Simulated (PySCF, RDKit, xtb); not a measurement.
# CH4BO−: from the formula to a structure, part 3 of 4

Only the formula CH4BO− is given (charge -1). Aim: find the structure of lowest free energy at 1000 K, then its properties.

xtb, the unnamed code and PySCF; isolated molecules. The steps go on from the part before.

## Step 7: Vibrations and thermal terms

The lowest few go on as finalists. Harmonic vibrations at PBE0-D3(BJ)/def2-SVPD test each finalist and give the zero-point energy and the thermal terms. The first, c756a:

Input file start.xyz:

```xyz
7

C     -0.227772    -0.760423     1.115866
B      0.063570     0.464301     0.079851
O      0.173390     0.356336    -1.197567
H      0.585197    -0.846875     1.864373
H     -1.151101    -0.576581     1.696485
H     -0.328460    -1.730221     0.597271
H      0.174399     1.578692     0.698062
```

Input file calc.py:

```python
from pyscf import gto, dft, symm
from pyscf.hessian import thermo

mol = gto.Mole()
mol.atom = 'start.xyz'
mol.max_memory = 3720
mol.charge = -1
mol.verbose = 3
mol.basis = 'def2-svpd'
mol.build()

calc0 = dft.RKS(mol, xc='pbe0')
calc0 = calc0.density_fit(auxbasis='def2-universal-jkfit')
calc0.conv_tol = 1e-09
calc0.disp = 'd3bj'
calc0.grids.level = 3
calc0.max_cycle = 100
calc0.kernel()
if not calc0.converged:
    calc0 = calc0.newton().run(calc0.mo_coeff, calc0.mo_occ)

e_final = calc0.e_tot
print('Final energy', e_final)
hess = calc0.Hessian().kernel()
modes = thermo.harmonic_analysis(mol, hess)
thermo.dump_normal_mode(mol, modes)
symm.geom.TOLERANCE = 1e-3  # for the symmetry number
th = thermo.thermo(calc0, modes['freq_au'], 1000.0, 101325)
thermo.dump_thermo(mol, th)
```

The run is started by

```
$ OMP_NUM_THREADS=2 python calc.py
```

Output:

```text
converged SCF energy = -140.391245091224
Final energy -140.39124509122357

WARN: DFTD3 does not support analytical Hessian, using finite difference

WARN: Mole.unit (angstrom) is changed to Bohr

Mode                                 0                   1                   2
Irrep
Freq [cm^-1]                      131.8851            388.0254            605.9068
Reduced mass [au]                   1.2048              2.2927              1.1224
Force const [Dyne/A]                0.0123              0.2034              0.2428
Char temp [K]                     189.7533            558.2821            871.7649
Normal mode                   x     y     z       x     y     z       x     y     z
       0   C                 0.00  0.00  0.00    0.01  0.04 -0.09    0.07 -0.01  0.01
       1   B                 0.10 -0.01  0.01    0.01  0.12  0.06    0.06 -0.01  0.01
       2   O                -0.07  0.01 -0.01   -0.02 -0.11  0.07   -0.03  0.00 -0.00
       3   H                -0.32  0.22  0.37   -0.01 -0.20 -0.09   -0.21 -0.37  0.26
       4   H                -0.30 -0.13 -0.43   -0.03 -0.20 -0.08   -0.04  0.41 -0.30
       5   H                 0.39 -0.06  0.03    0.08  0.22 -0.44   -0.27  0.04 -0.03
       6   H                 0.28 -0.04  0.03    0.04  0.18 -0.08   -0.53  0.08 -0.05
Mode                                 3                   4                   5
Irrep
Freq [cm^-1]                      719.1765            915.6199            940.9025
Reduced mass [au]                   1.9918              2.2904              1.8657
Force const [Dyne/A]                0.6070              1.1313              0.9732
Char temp [K]                    1034.7349           1317.3731           1353.7493
Normal mode                   x     y     z       x     y     z       x     y     z
       0   C                 0.02  0.06 -0.15   -0.01 -0.12 -0.04   -0.09  0.01 -0.01
       1   B                -0.02 -0.08  0.05    0.03  0.19 -0.02    0.18 -0.03  0.02
       2   O                -0.01 -0.03  0.08   -0.01 -0.04  0.01   -0.04  0.01 -0.00
       3   H                 0.06  0.38 -0.16   -0.04  0.11  0.04    0.12  0.19 -0.21
       4   H                 0.09  0.37 -0.16    0.07  0.10  0.04    0.02 -0.21  0.22
       5   H                -0.02 -0.08  0.15   -0.10 -0.36  0.44    0.15 -0.03  0.02
       6   H                -0.04 -0.16  0.25    0.02  0.12  0.05   -0.52  0.08 -0.05
Mode                                 6                   7                   8
Irrep
Freq [cm^-1]                     1086.1427           1218.6579           1410.9645
Reduced mass [au]                   1.1810              1.3504              1.0683
Force const [Dyne/A]                0.8209              1.1816              1.2531
Char temp [K]                    1562.7175           1753.3774           2030.0638
Normal mode                   x     y     z       x     y     z       x     y     z
       0   C                -0.00 -0.03 -0.03    0.03  0.11 -0.09    0.01  0.04  0.04
       1   B                -0.01 -0.06  0.02   -0.01 -0.04  0.00    0.00  0.01 -0.03
       2   O                -0.00  0.04  0.06   -0.00  0.00  0.01   -0.00 -0.00  0.02
       3   H                 0.01  0.09 -0.04   -0.27 -0.38  0.20    0.39 -0.25 -0.42
       4   H                 0.02  0.09 -0.03    0.09 -0.43  0.23   -0.37 -0.18 -0.50
       5   H                -0.02 -0.08  0.08   -0.07 -0.17  0.42   -0.09 -0.11  0.31
       6   H                 0.14  0.36 -0.81   -0.00 -0.03 -0.01   -0.00 -0.00  0.01
Mode                                 9                  10                  11
Irrep
Freq [cm^-1]                     1423.6351           1574.6784           2071.2465
Reduced mass [au]                   1.0540              8.4675              1.0737
Force const [Dyne/A]                1.2587             12.3705              2.7139
Char temp [K]                    2048.2940           2265.6117           2980.0625
Normal mode                   x     y     z       x     y     z       x     y     z
       0   C                 0.06 -0.01  0.00    0.00  0.01 -0.02   -0.00 -0.00  0.00
       1   B                 0.02 -0.00  0.00   -0.02  0.00  0.24   -0.01 -0.07 -0.04
       2   O                -0.00  0.00 -0.00    0.01 -0.01 -0.14    0.00 -0.00 -0.00
       3   H                -0.02  0.47  0.12    0.04 -0.01 -0.07   -0.01 -0.01 -0.00
       4   H                -0.10 -0.42 -0.08   -0.03  0.00 -0.07    0.01 -0.01 -0.00
       5   H                -0.70  0.12 -0.08   -0.01 -0.04  0.09   -0.00 -0.01  0.01
       6   H                -0.04  0.01 -0.00    0.02  0.12 -0.05    0.09  0.85  0.44
Mode                                12                  13                  14
Irrep
Freq [cm^-1]                     2977.4421           3055.6753           3085.3044
Reduced mass [au]                   1.0366              1.0976              1.1021
Force const [Dyne/A]                5.4145              6.0382              6.1813
Char temp [K]                    4283.8763           4396.4364           4439.0661
Normal mode                   x     y     z       x     y     z       x     y     z
       0   C                -0.00  0.03 -0.04   -0.08 -0.00 -0.02    0.01 -0.06 -0.06
       1   B                -0.00 -0.00  0.00   -0.00  0.00 -0.00    0.00 -0.00 -0.00
       2   O                 0.00  0.00 -0.00    0.00  0.00  0.00   -0.00  0.00  0.00
       3   H                 0.51 -0.04  0.44    0.47 -0.05  0.44    0.16 -0.03  0.13
       4   H                -0.44  0.10  0.26    0.55 -0.12 -0.35   -0.39  0.07  0.23
       5   H                -0.04 -0.42 -0.25    0.00  0.19  0.10    0.08  0.70  0.38
       6   H                 0.00  0.01  0.00    0.00 -0.00  0.00   -0.00  0.00  0.01
temperature 1000.0000 [K]
pressure 101325.00 [Pa]
Rotational constants [GHz] 52.22374 8.71620 7.83316
Symmetry number 1
Zero-point energy (ZPE) 0.04922 [Eh]   129228.171 [J/mol]
                           tot       elec      trans        rot        vib
Entropy [J/mol/K]       378.530      0.000    180.766    107.253     90.512
Cv [J/mol/K]            112.144      0.000     12.472     12.472     87.200
Cp [J/mol/K]            120.458      0.000     20.786     12.472     87.200
Internal energy [J/mol]                     12471.690  12471.690 177338.682
Internal energy [Eh]   -140.31420  -140.39125
Enthalpy [J/mol]                            20786.150  12471.690 177338.682
Enthalpy [Eh]          -140.31103
Gibbs free energy [J/mol]                  -159979.730 -94780.869  86826.899
Gibbs free energy [Eh] -140.45521
```

It took 53 s on 2 threads of Arm Neoverse V2, shared host; peak memory 1.3 GiB.

## Step 8: Zero-point energy and free-energy terms

At 1000 K and 1 atm, ideal gas, rigid rotor and harmonic oscillator:

| label | SMILES | spin | point group | lowest mode (cm⁻¹) | zero-point (kcal/mol) | G − E (kcal/mol) |
| --- | --- | --- | --- | --- | --- | --- |
| c756a | CB[O-] | singlet | Cs | 132 | 30.9 | -40.1 |
| c608 | C=[BH-]O | singlet | Cs | 381 | 31.4 | -38.7 |
| c251a | [BH3-]C=O | singlet | Cs | 166 | 28.5 | -42.0 |

## Step 9: Energies at the top level

Single points at CCSD(T)/def2-SVPD + MP2/def2-TZVPPD - MP2/def2-SVPD on the refined geometries decide the order.

c756a, CCSD(T)/def2-SVPD:

Input file job.py:

```python
# CB[O-]
from pyscf import gto, scf, cc

mol = gto.M(
    atom=[
    ('C', (1.123135, 0.285790, 0.636437)),
    ('B', (1.414477, 1.510514, -0.399578)),
    ('O', (1.524297, 1.402549, -1.676996)),
    ('H', (1.934660, 0.199563, 1.384804)),
    ('H', (0.198362, 0.469857, 1.216916)),
    ('H', (1.022447, -0.684008, 0.117842)),
    ('H', (1.525306, 2.624905, 0.218633)),
],
    basis='def2-svpd',
    spin=0,
    verbose=3,
    max_memory=3720,
    charge=-1,
)

mf = scf.RHF(mol)
mf.conv_tol = 1e-09
mf.max_cycle = 100
mf.kernel()
if not mf.converged:
    mf = mf.newton().run(mf.mo_coeff, mf.mo_occ)

mycc = cc.CCSD(mf, frozen=3)
mycc.kernel()
e_t = mycc.ccsd_t()
e_tot = mycc.e_tot + e_t
print('E(%s) = %.9f' % ('CCSD(T)', e_tot))
```

The run is started by

```
$ OMP_NUM_THREADS=2 python job.py
```

Output:

```text
converged SCF energy = -139.682624250239
E(CCSD) = -140.166665158596  E_corr = -0.4840409083573473
CCSD(T) correction = -0.0167819215504251
E(CCSD(T)) = -140.183447080
```

Wall time 16 s (2 threads of Arm Neoverse V2, shared host); peak memory 0.54 GiB.

## Step 10: c756a at MP2/def2-TZVPPD

Input file input.py:

```python
from pyscf import gto, scf, mp

system = gto.Mole()
system.atom = '''
C      1.123135     0.285790     0.636437
B      1.414477     1.510514    -0.399578
O      1.524297     1.402549    -1.676996
H      1.934660     0.199563     1.384804
H      0.198362     0.469857     1.216916
H      1.022447    -0.684008     0.117842
H      1.525306     2.624905     0.218633
'''
system.charge = -1
system.basis = 'def2-tzvppd'
system.verbose = 3
system.max_memory = 3720
system.build()

mf = scf.RHF(system)
mf.conv_tol = 1e-09
mf.max_cycle = 100
mf.kernel()
if not mf.converged:
    mf = mf.newton().run(mf.mo_coeff, mf.mo_occ)

pt = mp.MP2(mf, frozen=3).run()
energy = pt.e_tot
print('Final energy', energy)
```

The run is started by

```
$ OMP_NUM_THREADS=2 python input.py
```

Output:

```text
converged SCF energy = -139.837229624846
E(RMP2) = -140.382581730684  E_corr = -0.545352105837975
E(SCS-RMP2) = -140.380859685576  E_corr = -0.543630060729946
Final energy -140.38258173068385
```

It took 7.5 s on 2 threads of Arm Neoverse V2, shared host; peak memory 1.4 GiB.

## Step 11: c608 at CCSD(T)/def2-SVPD

Input file mol.xyz:

```xyz
7
CH4BO
C     -0.924948     0.694731    -1.160311
B     -0.922218    -0.047042     0.101564
O     -0.159084     0.310591     1.268278
H     -1.583842    -1.070317     0.297235
H     -0.333714     1.610362    -1.337255
H     -1.521139     0.390823    -2.030549
H      0.330067     1.108419     1.053761
```

Input file run.py:

```python
from pyscf import gto, scf, cc

molecule = gto.M(
    atom='mol.xyz',
    basis='def2-svpd',
    charge=-1,
    spin=0,
    verbose=3,
    max_memory=3720,
)

calc0 = scf.RHF(molecule)
calc0.max_cycle = 100
calc0.conv_tol = 1e-09
calc0.kernel()
if not calc0.converged:
    calc0 = calc0.newton().run(calc0.mo_coeff, calc0.mo_occ)

mycc = cc.CCSD(calc0, frozen=3)
mycc.kernel()
e_t = mycc.ccsd_t()
etot = mycc.e_tot + e_t
print('Final energy', etot)
```

The run is started by

```
$ OMP_NUM_THREADS=2 python run.py
```

Output:

```text
converged SCF energy = -139.652421732127
E(CCSD) = -140.1353698338731  E_corr = -0.4829481017457634
CCSD(T) correction = -0.0166265038502027
Final energy -140.15199633772335
```

Run time: 17 s. Hardware: 2 threads of Arm Neoverse V2, shared host; peak memory 0.54 GiB.

## Step 12: Free energies and the winner

Energies in kcal/mol from c756a; G adds the thermal terms to the CCSD(T)/def2-SVPD + MP2/def2-TZVPPD - MP2/def2-SVPD energy. The columns left of the relaxed level are at the tight-binding geometries.

| label | SMILES | spin | GFN2-xTB | HF/STO-3G | r2SCAN-D4/def2-SVPD | PBE0-D3(BJ)/def2-SVPD | HF/def2-SVPD | MP2/def2-SVPD | CCSD(T)/def2-SVPD + MP2/def2-TZVPPD - MP2/def2-SVPD | G | share at equilibrium | T1 |
| --- | --- | --- | --- | --- | --- | --- | --- | --- | --- | --- | --- | --- |
| c756a | CB[O-] | singlet | 0.0 | 0.0 | 0.0 | 0.0 | 0.0 | 0.0 | 0.0 | 0.0 | 100.0 % | 0.018 |
| c608 | C=[BH-]O | singlet | 33.7 | 23.4 | 18.5 | 18.8 | 19.0 | 20.3 | 16.9 | 18.4 | < 0.1 % | 0.015 |
| c251a | [BH3-]C=O | singlet | 24.6 | 12.4 | 31.6 | 32.4 | 33.5 | 37.8 | 33.8 | 32.0 | < 0.1 % | 0.018 |

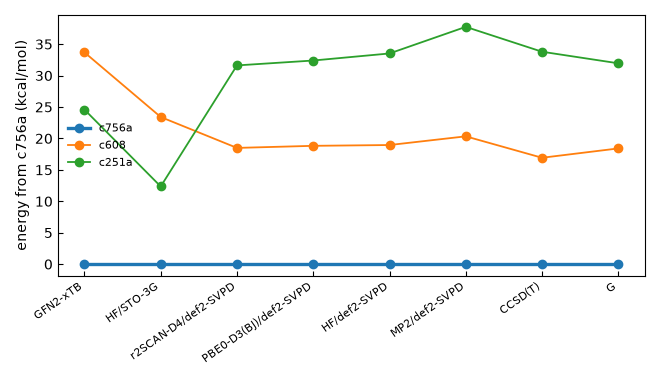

The finalists at each level, measured from c756a.

Lowest found: c756a, `CB[O-]`, a singlet of point group Cs. Bond lengths: C1–B2 1.630 Å, B2–O3 1.287 Å, C1–H4 1.107 Å, C1–H5 1.107 Å, C1–H6 1.104 Å, B2–H7 1.279 Å. Angles: C1–B2–O3 125.7°, C1–B2–H7 111.3°, O3–B2–H7 123.1°, B2–C1–H4 110.9°, B2–C1–H5 110.9°, B2–C1–H6 112.2°, H4–C1–H5 105.7°, H4–C1–H6 108.4°, H5–C1–H6 108.4°.

```xyz
7

C     1.1231    0.2858    0.6364
B     1.4145    1.5105   -0.3996
O     1.5243    1.4025   -1.6770
H     1.9347    0.1996    1.3848
H     0.1984    0.4699    1.2169
H     1.0224   -0.6840    0.1178
H     1.5253    2.6249    0.2186
```

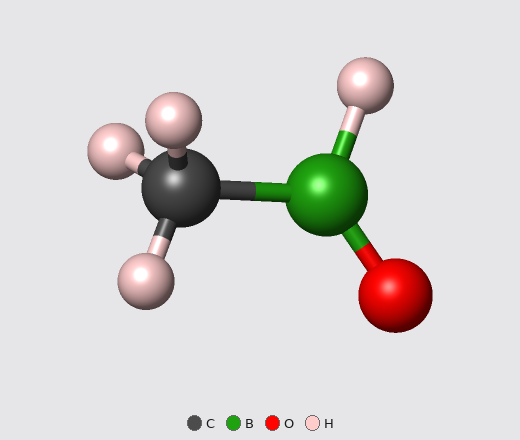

The lowest structure found, seen from a chosen angle (carbon dark grey, boron green, oxygen red, hydrogen pink).

## Step 13: Density, orbitals and dipole (PBE0/def2-TZVPD)

Input file input.py:

```python
# CB[O-]
from pyscf import gto, dft

mol = gto.Mole()
mol.atom = [
    ('C', (1.123135, 0.285790, 0.636437)),
    ('B', (1.414477, 1.510514, -0.399578)),
    ('O', (1.524297, 1.402549, -1.676996)),
    ('H', (1.934660, 0.199563, 1.384804)),
    ('H', (0.198362, 0.469857, 1.216916)),
    ('H', (1.022447, -0.684008, 0.117842)),
    ('H', (1.525306, 2.624905, 0.218633)),
]
mol.max_memory = 3720
mol.basis = 'def2-tzvpd'
mol.spin = 0
mol.verbose = 3
mol.charge = -1
mol.build()

mf = dft.RKS(mol)
mf.xc = 'pbe0'
mf = mf.density_fit(auxbasis='def2-universal-jkfit')
mf.conv_tol = 1e-09
mf.max_cycle = 100
mf.grids.level = 3
mf.kernel()
if not mf.converged:
    mf = mf.newton().run(mf.mo_coeff, mf.mo_occ)

etot = mf.e_tot
print('E = %.10f Eh' % etot)
grad = mf.nuc_grad_method().kernel()
mf.analyze()
```

The run is started by

```
$ OMP_NUM_THREADS=2 python input.py
```

Output:

```text
converged SCF energy = -140.538857707928
E = -140.5388577079 Eh
--------------- DFRKS gradients ---------------
         x                y                z
0 C     0.0006125372     0.0023998650    -0.0024519485
1 B    -0.0003162600    -0.0012817760     0.0011760120
2 O     0.0001874642    -0.0004418119    -0.0025914329
3 H     0.0030327226    -0.0002057785     0.0027484232
4 H    -0.0034104265     0.0007961833     0.0021325809
5 H    -0.0003745620    -0.0037679568    -0.0022064230
6 H     0.0002697371     0.0025029363     0.0011487362
----------------------------------------------
**** MO energy ****
MO #1   energy= -18.9073627602592  occ= 2
MO #2   energy= -10.0063408053383  occ= 2
MO #3   energy= -6.5348132754653   occ= 2
MO #4   energy= -0.704347091594574 occ= 2
MO #5   energy= -0.513917344265401 occ= 2
MO #6   energy= -0.240228979712345 occ= 2
MO #7   energy= -0.219259474483738 occ= 2
MO #8   energy= -0.21521294200394  occ= 2
MO #9   energy= -0.141473699300109 occ= 2
MO #10  energy= -0.126299524880879 occ= 2
MO #11  energy= -0.0815117901385065 occ= 2
MO #12  energy= -0.00712138635361015 occ= 2
MO #13  energy= 0.147736212743865  occ= 0
MO #14  energy= 0.172457392621563  occ= 0
MO #15  energy= 0.196670902711086  occ= 0
MO #16  energy= 0.206516698099509  occ= 0
MO #17  energy= 0.22826095262656   occ= 0
MO #18  energy= 0.23046973752886   occ= 0
MO #19  energy= 0.237379038074169  occ= 0
MO #20  energy= 0.245051404067616  occ= 0
MO #21  energy= 0.248214533650855  occ= 0
MO #22  energy= 0.273165729440121  occ= 0
MO #23  energy= 0.290660102509662  occ= 0
MO #24  energy= 0.297247943067596  occ= 0
MO #25  energy= 0.315810088407951  occ= 0
MO #26  energy= 0.33907798589863   occ= 0
MO #27  energy= 0.34628343003773   occ= 0
MO #28  energy= 0.361471188298213  occ= 0
MO #29  energy= 0.367686472633209  occ= 0
MO #30  energy= 0.389089561327367  occ= 0
MO #31  energy= 0.411626556971713  occ= 0
MO #32  energy= 0.413435730366012  occ= 0
MO #33  energy= 0.418015186472521  occ= 0
MO #34  energy= 0.432561405595033  occ= 0
MO #35  energy= 0.43580496914149   occ= 0
MO #36  energy= 0.443646648323571  occ= 0
MO #37  energy= 0.46769443621908   occ= 0
MO #38  energy= 0.477413860725567  occ= 0
MO #39  energy= 0.492309999552637  occ= 0
MO #40  energy= 0.4926850194355    occ= 0
MO #41  energy= 0.500393866293561  occ= 0
MO #42  energy= 0.519346518262894  occ= 0
MO #43  energy= 0.522355545279711  occ= 0
MO #44  energy= 0.524343584592651  occ= 0
MO #45  energy= 0.542153004179453  occ= 0
MO #46  energy= 0.563288445425354  occ= 0
MO #47  energy= 0.599180292871253  occ= 0
MO #48  energy= 0.613447707315258  occ= 0
MO #49  energy= 0.616043918509683  occ= 0
MO #50  energy= 0.638132523940371  occ= 0
MO #51  energy= 0.666378473393878  occ= 0
MO #52  energy= 0.667308005752295  occ= 0
MO #53  energy= 0.725527397005644  occ= 0
MO #54  energy= 0.737422744544941  occ= 0
MO #55  energy= 0.737592497047057  occ= 0
MO #56  energy= 0.755747953780489  occ= 0
MO #57  energy= 0.762544256913683  occ= 0
MO #58  energy= 0.771858203403281  occ= 0
MO #59  energy= 0.777854261109228  occ= 0
MO #60  energy= 0.840245851242735  occ= 0
MO #61  energy= 0.850253938253615  occ= 0
MO #62  energy= 0.874611045233888  occ= 0
MO #63  energy= 0.914979802726273  occ= 0
MO #64  energy= 0.920226580062073  occ= 0
MO #65  energy= 0.923065329390403  occ= 0
MO #66  energy= 0.983197863498255  occ= 0
MO #67  energy= 1.01547216190903   occ= 0
MO #68  energy= 1.02340585566461   occ= 0
MO #69  energy= 1.06055795139652   occ= 0
MO #70  energy= 1.12244565736918   occ= 0
MO #71  energy= 1.13118072298124   occ= 0
MO #72  energy= 1.22384786759197   occ= 0
MO #73  energy= 1.24292103254042   occ= 0
MO #74  energy= 1.25045774296653   occ= 0
MO #75  energy= 1.3111600607123    occ= 0
MO #76  energy= 1.33227622151794   occ= 0
MO #77  energy= 1.34939897538393   occ= 0
MO #78  energy= 1.41986877212979   occ= 0
MO #79  energy= 1.44702324605159   occ= 0
MO #80  energy= 1.4565118375297    occ= 0
MO #81  energy= 1.61057831478509   occ= 0
MO #82  energy= 1.62912407600342   occ= 0
MO #83  energy= 1.78731393160735   occ= 0
MO #84  energy= 1.80676997802584   occ= 0
MO #85  energy= 1.93457178226768   occ= 0
MO #86  energy= 1.95780045258257   occ= 0
MO #87  energy= 1.9623137857502    occ= 0
MO #88  energy= 2.0059942875089    occ= 0
MO #89  energy= 2.02942202628331   occ= 0
MO #90  energy= 2.05226593085425   occ= 0
MO #91  energy= 2.05239485159345   occ= 0
MO #92  energy= 2.09347599477776   occ= 0
MO #93  energy= 2.14867511284495   occ= 0
MO #94  energy= 2.1790684703895    occ= 0
MO #95  energy= 2.19717426991173   occ= 0
MO #96  energy= 2.28731009828338   occ= 0
MO #97  energy= 2.29502522322108   occ= 0
MO #98  energy= 2.32115855052077   occ= 0
MO #99  energy= 2.34754398892488   occ= 0
MO #100 energy= 2.41399092153933   occ= 0
MO #101 energy= 2.46757090592853   occ= 0
MO #102 energy= 2.49433813506129   occ= 0
MO #103 energy= 2.58168913995502   occ= 0
MO #104 energy= 2.58690625237023   occ= 0
MO #105 energy= 2.61183084048593   occ= 0
MO #106 energy= 2.65747369729328   occ= 0
MO #107 energy= 2.67271139451515   occ= 0
MO #108 energy= 2.73059309422384   occ= 0
MO #109 energy= 2.74934756112488   occ= 0
MO #110 energy= 2.75918190589469   occ= 0
MO #111 energy= 2.86554997344761   occ= 0
MO #112 energy= 2.87287830496892   occ= 0
MO #113 energy= 2.94711845414351   occ= 0
MO #114 energy= 3.03510261395162   occ= 0
MO #115 energy= 3.12098395922961   occ= 0
MO #116 energy= 3.17156491381408   occ= 0
MO #117 energy= 3.22021039498352   occ= 0
MO #118 energy= 3.28226093002567   occ= 0
MO #119 energy= 3.33203761851028   occ= 0
MO #120 energy= 3.33589596819427   occ= 0
MO #121 energy= 3.43209936850571   occ= 0
MO #122 energy= 3.48882847420356   occ= 0
MO #123 energy= 3.57506303115037   occ= 0
MO #124 energy= 3.65167248058789   occ= 0
MO #125 energy= 3.73041034338966   occ= 0
MO #126 energy= 3.78608933394458   occ= 0
MO #127 energy= 3.82094354602596   occ= 0
MO #128 energy= 3.91453598105764   occ= 0
MO #129 energy= 3.92018198320055   occ= 0
MO #130 energy= 3.95581684490675   occ= 0
MO #131 energy= 4.04885434368059   occ= 0
MO #132 energy= 4.29362746710979   occ= 0
MO #133 energy= 4.56985622212839   occ= 0
MO #134 energy= 4.60990494565974   occ= 0
MO #135 energy= 4.73974621323487   occ= 0
MO #136 energy= 5.47625005545149   occ= 0
MO #137 energy= 5.48320450568055   occ= 0
MO #138 energy= 5.74431640165803   occ= 0
MO #139 energy= 5.78452570869564   occ= 0
MO #140 energy= 6.00080069362744   occ= 0
MO #141 energy= 6.21422147531047   occ= 0
MO #142 energy= 6.25417597259749   occ= 0
MO #143 energy= 6.78530571042853   occ= 0
MO #144 energy= 6.8105680317899    occ= 0
MO #145 energy= 7.07981326339724   occ= 0
MO #146 energy= 7.20501706465659   occ= 0
MO #147 energy= 7.37772969099829   occ= 0
MO #148 energy= 15.4208673102959   occ= 0
MO #149 energy= 22.6760129467316   occ= 0
MO #150 energy= 44.2809842933204   occ= 0
 ** Mulliken atomic charges  **
charge of    0C =     -0.50025
charge of    1B =      0.10042
charge of    2O =     -0.68621
charge of    3H =      0.08031
charge of    4H =      0.08023
charge of    5H =      0.07975
charge of    6H =     -0.15425

WARN: System has nonzero charge -1; the dipole moment is origin-dependent.
Location of origin: [0. 0. 0.]

Dipole moment(X, Y, Z, Debye): -6.97598, -6.80002,  4.46421
```

Run time: 9.3 s. Hardware: 2 threads of Arm Neoverse V2, shared host; peak memory 1.3 GiB.

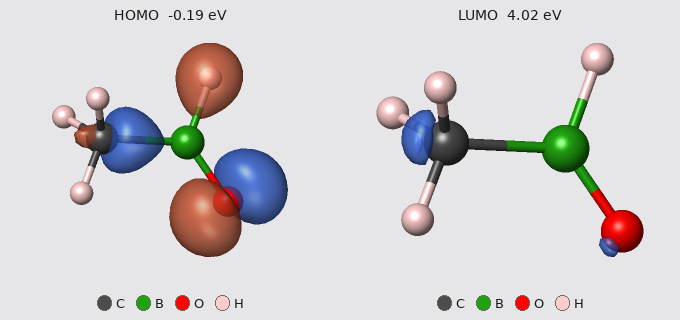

Frontier orbitals of this run, surfaces at ±0.2 Å^-3/2.

(Part 3 of 4 ends here.)
